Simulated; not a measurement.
# S on the Au(100) surface

S atoms on one face of an Au(100) slab of four planes, one for every four atoms of the outermost plane. The atoms were relaxed with LDA. Deeper planes are drawn paler.

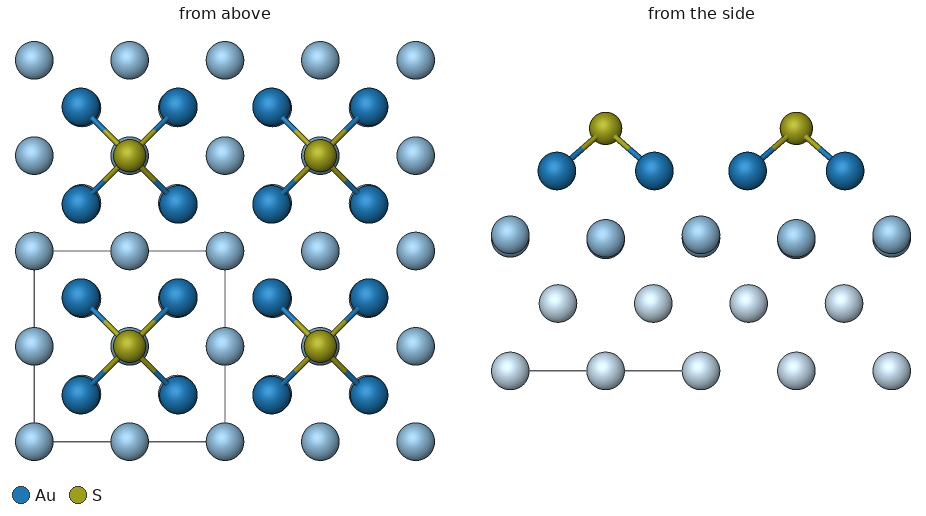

Each S sits in a hollow between four atoms, 1.29 Å above the outermost plane of Au, with S–Au distances of 2.45 Å. Whether another site would be lower in energy isn't told by this run.

Measured cost: 2.5 min on 4 threads of Arm Neoverse V1, shared host (relaxation of atoms and DOS, LDA, Au16S, 17 atoms, k-mesh 5×5×1, cutoff 420 eV).
